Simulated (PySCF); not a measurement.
# Cl$_{2}$H$_{7}$NOSi$_{3}$ (SMILES [SiH3]N[Si](Cl)(Cl)O[SiH3]): what the fields show

The calculation's input:

```
{"job": {"kind": "nmr", "xc": "PBE0", "basis": "pcSseg-1"}, "charge": 0, "multiplicity": 1}
Si    -0.068653     1.554179     0.665579
O     -0.664325     0.633365    -0.545233
Si    -1.306738     0.729634    -2.086902
N      0.784690     0.485575     1.672807
Si     0.974976    -1.233370     1.365151
Cl     1.120363     3.037684    -0.122535
Cl    -1.595993     2.511971     1.648136
H     -1.831698    -0.619600    -2.427796
H     -2.406890     1.735652    -2.106797
H     -0.241680     1.125344    -3.050892
H      1.201479     0.852232     2.522566
H     -0.338157    -1.938678     1.309453
H      1.776297    -1.767691     2.505298
H      1.703636    -1.487089     0.087729
```

Run with:

```sh
OMP_NUM_THREADS=1 python cluster_run.py task.json out
```

Geometry: PBE0-D3(BJ)/def2-SVP.

Method: PySCF 2.14.0, PBE0/pcSseg-1, SCF density, gas phase, non-relativistic.

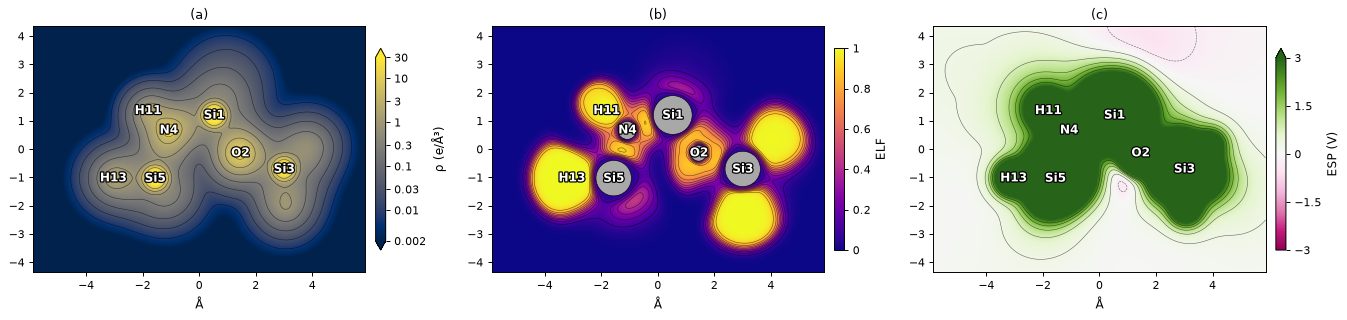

Figure 1. (a) electron density; (b) electron localisation function; (c) electrostatic potential on the plane of atoms Si1, N4 and H11. Grey discs cover the atomic cores in the ELF map.

> Read the bonding off the picture.

The section cuts through Si, O, N and H sites.
Si–O (1.63 Å): ρ is about 1.1 e/Å³ halfway; the ELF peaks at about 0.85 between the atoms; a shared but strongly polarised pair.
Si–N (1.70 Å): ρ is about 1.2 e/Å³ halfway; the ELF peaks at about 0.90 between the atoms: a shared but strongly polarised pair.
N–H (1.02 Å): the density is about 2.7 e/Å³ at the midpoint; the ELF climbs to about 1 towards the hydrogen, as it does in any bond to H; a covalent bond by its length.
Si–N (1.76 Å): ρ is about 0.99 e/Å³ halfway; the ELF peaks at about 0.90 between the atoms; a shared but strongly polarised pair.
Si–H (1.49 Å): ρ at the midpoint is about 0.79 e/Å³; the ELF climbs to about 1 towards the hydrogen.
The ELF also peaks beside O2, away from the bonds: lone-pair regions.
In this plane, outside the dense part of the molecule, the potential is most negative (−0.5 V) near Cl7, which lies off the plane.

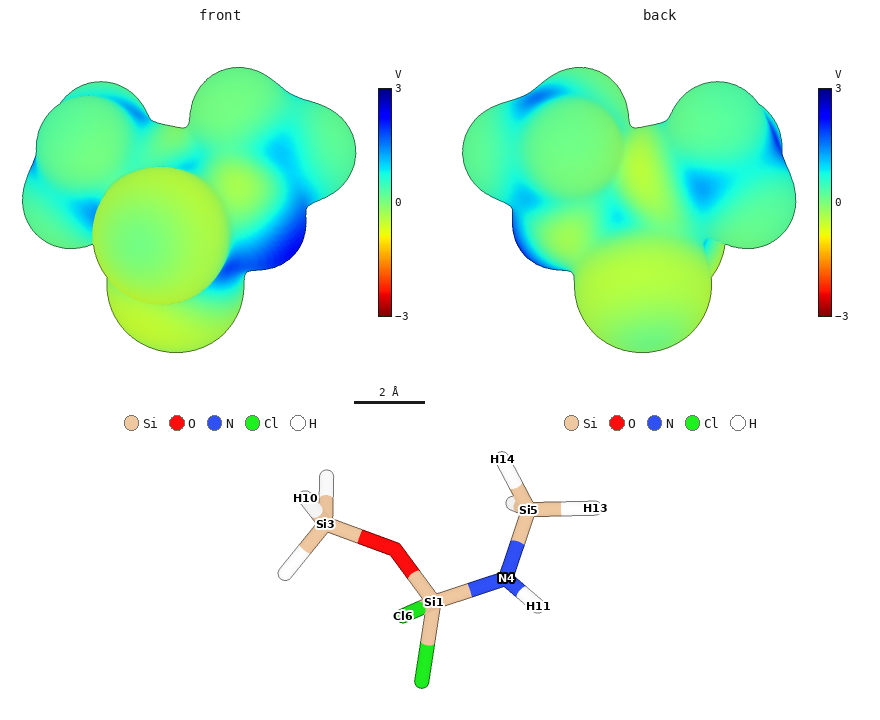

Figure 2. The electrostatic potential painted on the density surface at 0.002 e/bohr³, seen from the front and from behind; red is negative and blue positive. The bare structure is drawn below in the same view.

> Where is the surface potential most negative and most positive?

The most negative region (about −0.5 V) lies over Cl6 and Cl7, the most positive (about +2.1 V) over H11.

Cost: the PBE0/pcSseg-1 NMR shielding run behind this (14 atoms in its input) took 57 s of wall time on one thread of Arm Neoverse N1, with a peak memory of 0.98 GiB. The host was shared with other jobs, which can slow a run.
